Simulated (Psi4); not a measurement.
GeHClF: single-point calculation

- system: GeHClF, multiplicity 2
- method: PBE/def2-SVP, UKS, dispersion D3(BJ) (Psi4 1.11)

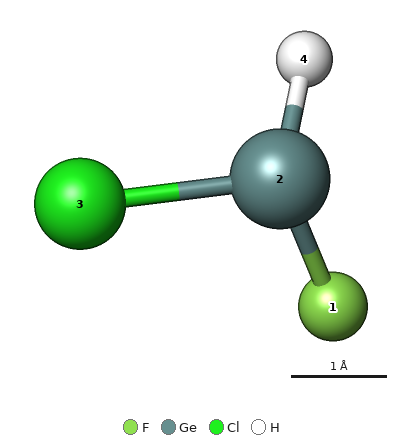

Fig. 1: The structure (ball-and-stick view, seen at a tilt; atoms are numbered from 1 in the order of the input). Sticks mark near contacts. Bond lengths as drawn: Cl–Ge 2.13 Å, F–Ge 1.73 Å and Ge–H 1.53 Å.

**Results in brief**

```csv
quantity,value
outcome,converged
total energy,−2636.598156 hartree
dispersion energy,−0.002478 hartree
basis functions,69
⟨S²⟩,0.752
dipole moment,1.75 D
hardware,"1 thread of AMD EPYC (Zen 3), 128 GiB of memory available, shared host"
wall time,10 s
peak memory,0.39 GiB
```

**Input (run.py)**
```python
import psi4
from rdkit import Chem

psi4.set_memory(1600000000)
psi4.set_num_threads(1)
psi4.set_output_file('run.log', False)

rd = Chem.SDMolSupplier('clfgeh.sdf', removeHs=False, sanitize=False)[0]
xyz = rd.GetConformer().GetPositions()
atoms = '\n'.join(f'{a.GetSymbol()} {x:.4f} {y:.4f} {z:.4f}' for a, (x, y, z) in zip(rd.GetAtoms(), xyz))
molecule = psi4.geometry('0 2\n' + atoms + '\nsymmetry c1')

psi4.set_options({
    'reference': 'uks',
})

energy_value = psi4.energy('pbe-d3(bj)/def2-SVP')
print(f'pbe-d3(bj)/def2-SVP energy: {energy_value:.10f} Eh')
```

**File clfgeh.sdf**
```

     RDKit          3D

  4  3  0  0  0  0  0  0  0  0999 V2000
   -0.2420   -0.5080    1.5886 F   0  0  0  0  0  0  0  0  0  0  0  0
    0.1399   -0.0892   -0.0455 Ge  0  0  0  0  0  3  0  0  0  0  0  0
   -1.3903    1.2449   -0.6989 Cl  0  0  0  0  0  0  0  0  0  0  0  0
    0.0676   -1.3755   -0.8674 H   0  0  0  0  0  0  0  0  0  0  0  0
  2  1  1  0
  3  2  1  0
  4  2  1  0
M  RAD  1   2   2
M  END
$$$$
```

Run as:
```bash
python run.py
```

**Output**
```
:01:13:33,17 INFO     [psi4.driver.driver:534] Return energy(): -2636.5981561953454

    h
    h
    h

    -----------------------------------------------------------------------

    Memory:     1.5 GiB
    Threads:    1
                ecpint, einsums, f̶o̶r̶t̶e̶, gauxc, gcp, g̶d̶m̶a̶, geometric, g̶p̶u̶_̶d̶f̶c̶c̶,
                i̶n̶t̶e̶g̶r̶a̶t̶o̶r̶x̶x̶, i̶p̶i̶, libefp, m̶d̶i̶, m̶p̶2̶d̶, m̶r̶c̶c̶, ooo,
                o̶p̶e̶n̶f̶e̶r̶m̶i̶o̶n̶p̶s̶i̶4̶, pcmsolver, p̶s̶i̶4̶f̶o̶c̶k̶c̶i̶, p̶s̶i̶x̶a̶s̶,
                p̶y̶e̶i̶n̶s̶u̶m̶s̶, r̶e̶s̶p̶, s̶i̶m̶i̶n̶t̶, s̶n̶s̶m̶p̶2̶,
                v̶2̶r̶d̶m̶_̶c̶a̶s̶s̶c̶f̶

   => Loading Basis Set <=

    Name: DEF2-SVP
    Role: ORBITAL
    Keyword: BASIS

   => PBE-D3(BJ): Empirical Dispersion <=

        s6 =       1.000000
        s8 =       0.787500
        a1 =       0.428900
        a2 =       4.440700

         ---------------------------------------------------------
                                   SCF
                              UKS Reference
                        1 Threads,   1525 MiB Core
         ---------------------------------------------------------

  ==> Geometry <==

    Molecular point group: c1
    Full point group: C1

    Geometry (in Angstrom), charge = 0, multiplicity = 2:

       Center              X                  Y                   Z               Mass
    ------------   -----------------  -----------------  -----------------  -----------------
         F            0.090089605707    -0.708948450969     1.576935339445    18.998403162730
         GE           0.471989605707    -0.290148450969    -0.057164660555    73.921177761000
         CL          -1.058210394293     1.043951549031    -0.710564660555    34.968852682000
         H            0.399689605707    -1.576448450969    -0.879064660555     1.007825032230

  Running in c1 symmetry.

  Rotational constants: A =      0.45339  B =      0.11813  C =      0.09545 [cm^-1]
  Rotational constants: A =  13592.17539  B =   3541.51171  C =   2861.50103 [MHz]
  Nuclear repulsion =  265.087407416558904

  Charge       = 0
  Multiplicity = 2
  Electrons    = 59
  Nalpha       = 30
  Nbeta        = 29

  ==> Algorithm <==

  SCF Algorithm Type is DF.
  DIIS enabled.
  MOM disabled.
  Fractional occupation disabled.
  Guess Type is SAD.
  Energy threshold   = 1.00e-06
  Density threshold  = 1.00e-06
  Integral threshold = 1.00e-12

  ==> Primary Basis <==

  Basis Set: DEF2-SVP
    Blend: DEF2-SVP
    Number of shells: 29
    Number of basis functions: 69
    Number of Cartesian functions: 74
    Spherical Harmonics?: true
    Max angular momentum: 2

  ==> DFT Potential <==

   => LibXC <=

    Version 7.1.2

   => Composite Functional: PBE-D3BJ2B <=

    PBE GGA Exchange-Correlation Functional

    Deriv               =              1
    GGA                 =           TRUE
    Meta                =          FALSE

    Exchange Hybrid     =          FALSE
    MP2 Hybrid          =          FALSE

   => Exchange Functionals <=

    1.0000     XC_GGA_X_PBE

   => Correlation Functionals <=

    1.0000     XC_GGA_C_PBE

   => LibXC Density Thresholds  <==

    XC_GGA_C_PBE:  1.00E-12
    XC_GGA_X_PBE:  1.00E-15

   => Molecular Quadrature <=

    Radial Scheme          =       TREUTLER
    Pruning Scheme         =           NONE
    Nuclear Scheme         =       TREUTLER

    Blocking Scheme        =         OCTREE
    BS radius alpha        =              1
    Pruning alpha          =              1
    Radial Points          =             75
    Spherical Points       =            302
    Total Points           =          85998
    Total Blocks           =            689
    Max Points             =            256
    Max Functions          =             67
    Weights Tolerance      =       1.00E-15

   => Loading Basis Set <=

    Name: (DEF2-SVP AUX)
    Role: JKFIT
    Keyword: DF_BASIS_SCF

  ==> Integral Setup <==

  DFHelper Memory: AOs need 0.020 GiB; user supplied 0.989 GiB.
  SCF_SUBTYPE=INCORE selected. In-core MEM_DF algorithm will be used.
  Using in-core AOs.

  ==> MemDFJK: Density-Fitted J/K Matrices <==

    J tasked:                   Yes
    K tasked:                    No
    wK tasked:                   No
    Memory [MiB]:              1012
    Algorithm:                 Core
    Schwarz Cutoff:           1E-12
    Mask sparsity (%):       2.7305
    Fitting Condition:        1E-10

   => Auxiliary Basis Set <=

  Basis Set: (DEF2-SVP AUX)
    Blend: DEF2-UNIVERSAL-JKFIT
    Number of shells: 129
    Number of basis functions: 489
    Number of Cartesian functions: 639
    Spherical Harmonics?: true
    Max angular momentum: 5

  Cached 100.0% of DFT collocation blocks in 0.129 [GiB].

  Minimum eigenvalue in the overlap matrix is 2.3025092248E-02.
  Reciprocal condition number of the overlap matrix is 6.7399898514E-03.
    Using symmetric orthogonalization.

  ==> Pre-Iterations <==

  SCF Guess: Superposition of Atomic Densities via on-the-fly atomic UHF (no occupation information).

   -------------------------
    Irrep   Nso     Nmo
   -------------------------
     A         69      69
   -------------------------
    Total      69      69
   -------------------------

  ==> Iterations <==

                           Total Energy        Delta E     RMS |[F,P]|

   @DF-UKS iter SAD: -2633.41225388005068   -2.63341e+03   0.00000e+00
   @DF-UKS iter   1: -2635.07584537370394   -1.66359e+00   3.60127e-02 DIIS/ADIIS
   @DF-UKS iter   2: -2628.08911863803542    6.98673e+00   1.03676e-01 ADIIS
   @DF-UKS iter   3: -2636.18693279853505   -8.09781e+00   1.99848e-02 DIIS/ADIIS
   @DF-UKS iter   4: -2636.55961287363198   -3.72680e-01   3.59873e-03 DIIS/ADIIS
   @DF-UKS iter   5: -2636.58599009798263   -2.63772e-02   2.19517e-03 DIIS/ADIIS
   @DF-UKS iter   6: -2636.59693427159345   -1.09442e-02   8.12384e-04 DIIS/ADIIS
   @DF-UKS iter   7: -2636.59811553324835   -1.18126e-03   1.20915e-04 DIIS/ADIIS
   @DF-UKS iter   8: -2636.59815227634090   -3.67431e-05   3.39959e-05 DIIS
   @DF-UKS iter   9: -2636.59815601833179   -3.74199e-06   7.16479e-06 DIIS
   @DF-UKS iter  10: -2636.59815618945686   -1.71125e-07   1.50458e-06 DIIS
   @DF-UKS iter  11: -2636.59815619534538   -5.88852e-09   3.82049e-07 DIIS
  Energy and wave function converged.

  ==> Post-Iterations <==

   Electrons on quadrature grid:
      Nalpha   =   30.0000045608 ; deviation = 4.561e-06
      Nbeta    =   29.0000067906 ; deviation = 6.791e-06
      Ntotal   =   59.0000113514 ; deviation = 1.135e-05

   @Spin Contamination Metric:   1.554565931E-03
   @S^2 Expected:                7.500000000E-01
   @S^2 Observed:                7.515545659E-01
   @S   Expected:                5.000000000E-01
   @S   Observed:                5.000000000E-01

    Orbital Energies [Eh]
    ---------------------

    Alpha Occupied:

       1A   -397.069368     2A   -100.646242     3A    -49.200563
       4A    -43.828240     5A    -43.827468     6A    -43.826822
       7A    -24.249052     8A     -9.182560     9A     -7.011458
      10A     -7.004009    11A     -7.003106    12A     -6.025385
      13A     -4.244759    14A     -4.243472    15A     -4.240381
      16A     -1.162262    17A     -1.150532    18A     -1.148120
      19A     -1.147112    20A     -1.146086    21A     -1.028635
      22A     -0.757364    23A     -0.512515    24A     -0.395220
      25A     -0.382206    26A     -0.361288    27A     -0.328235
      28A     -0.303232    29A     -0.293821    30A     -0.210731

    Alpha Virtual:

      31A     -0.025791    32A     -0.023445    33A      0.033074
      34A      0.117986    35A      0.233699    36A      0.266125
      37A      0.299118    38A      0.310056    39A      0.335580
      40A      0.379098    41A      0.417948    42A      0.500346
      43A      0.578589    44A      0.651718    45A      0.710414
      46A      0.729779    47A      0.744968    48A      0.777109
      49A      0.857676    50A      0.898851    51A      0.908887
      52A      1.170070    53A      1.172874    54A      1.177822
      55A      1.253403    56A      1.471430    57A      1.495690
      58A      1.653881    59A      1.774464    60A      2.209994
      61A      2.283994    62A      2.309238    63A      2.339163
      64A      2.489488    65A      2.986535    66A      2.994599
      67A      3.021117    68A      3.037915    69A      3.362874

    Beta Occupied:

       1A   -397.068336     2A   -100.645406     3A    -49.200161
       4A    -43.827419     5A    -43.826841     6A    -43.826129
       7A    -24.246486     8A     -9.181764     9A     -7.009998
      10A     -7.002757    11A     -7.002517    12A     -6.024008
      13A     -4.243343    14A     -4.241459    15A     -4.238950
      16A     -1.159851    17A     -1.148108    18A     -1.144335
      19A     -1.144282    20A     -1.143028    21A     -1.023618
      22A     -0.752528    23A     -0.499738    24A     -0.386240
      25A     -0.375515    26A     -0.352386    27A     -0.321119
      28A     -0.297034    29A     -0.291065

    Beta Virtual:

      30A     -0.164885    31A     -0.012823    32A     -0.010082
      33A      0.055406    34A      0.128004    35A      0.241762
      36A      0.290261    37A      0.311366    38A      0.331349
      39A      0.350483    40A      0.410302    41A      0.440638
      42A      0.511546    43A      0.585957    44A      0.665360
      45A      0.716051    46A      0.733608    47A      0.752794
      48A      0.790878    49A      0.868149    50A      0.906456
      51A      0.912753    52A      1.175255    53A      1.177048
      54A      1.186555    55A      1.260369    56A      1.496818
      57A      1.519273    58A      1.661742    59A      1.798096
      60A      2.224293    61A      2.297773    62A      2.319300
      63A      2.351806    64A      2.504136    65A      2.990926
      66A      2.999247    67A      3.027953    68A      3.041534
      69A      3.368320

    Final Occupation by Irrep:
              A
    DOCC [    29 ]
    SOCC [     1 ]
    NA   [    30 ]
    NB   [    29 ]

  @DF-UKS Final Energy: -2636.59815619534538

   => Energetics <=

    Nuclear Repulsion Energy =            265.0874074165589036
    One-Electron Energy =               -4197.2727412279064083
    Two-Electron Energy =                1413.1358932181415184
    DFT Exchange-Correlation Energy =    -117.5462377062521142
    Empirical Dispersion Energy =          -0.0024778958872853
    VV10 Nonlocal Energy =                  0.0000000000000000
    Total Energy =                      -2636.5981561953453820

  UHF NO Occupations:
  HONO-2 :   28  A 1.9999127
  HONO-1 :   29  A 1.9994534
  HONO-0 :   30  A 1.0000000
  LUNO+0 :   31  A 0.0005466
  LUNO+1 :   32  A 0.0000873
  LUNO+2 :   33  A 0.0000660
  LUNO+3 :   34  A 0.0000370

Computation Completed

Properties will be evaluated at   0.000000,   0.000000,   0.000000 [a0]

Properties computed using the SCF density matrix

 Multipole Moments:

 ------------------------------------------------------------------------------------
     Multipole            Electronic (a.u.)      Nuclear  (a.u.)        Total (a.u.)
 ------------------------------------------------------------------------------------

 L = 1.  Multiply by 2.5417464519 to convert [e a0] to [Debye]
 Dipole X            :          3.6124478           -3.1660722            0.4463756
 Dipole Y            :         -1.1696420            0.9551458           -0.2144962
 Dipole Z            :          0.6481094           -1.1253602           -0.4772508
 Magnitude           :                                                    0.6877704

 ------------------------------------------------------------------------------------

	total time  =          9 seconds =       0.15 minutes
```
